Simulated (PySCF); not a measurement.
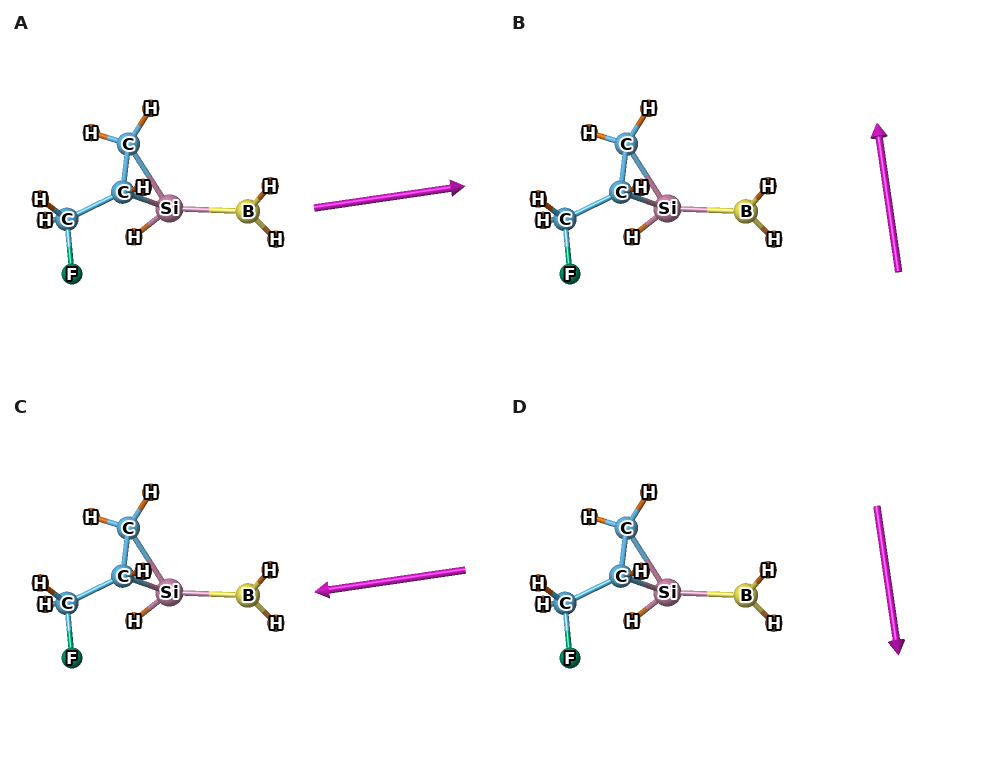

The same molecule four times, each with an arrow. The computed structure is the end point of a GFN2-xTB optimisation. No frequency run is at hand to confirm it as a minimum. Properties computed with PBE0/pcSseg-1, gas phase (PySCF 2.14.0).

Question: Which arrow points along the dipole moment, from the negative to the positive end?

Answer: B. The dipole moment is 2.01 D.

The geometry is semi-empirical. Around B, Si such bond lengths and angles can be off by a tenth of an ångström or more and by several degrees, and values that hang on the shape move with them.

Cost: the PBE0/pcSseg-1 NMR shielding run behind this (14 atoms in its input) needed 17 s (wall time) on one thread of Arm Neoverse V2, with a peak memory of 0.7 GiB. The host was shared with other jobs.
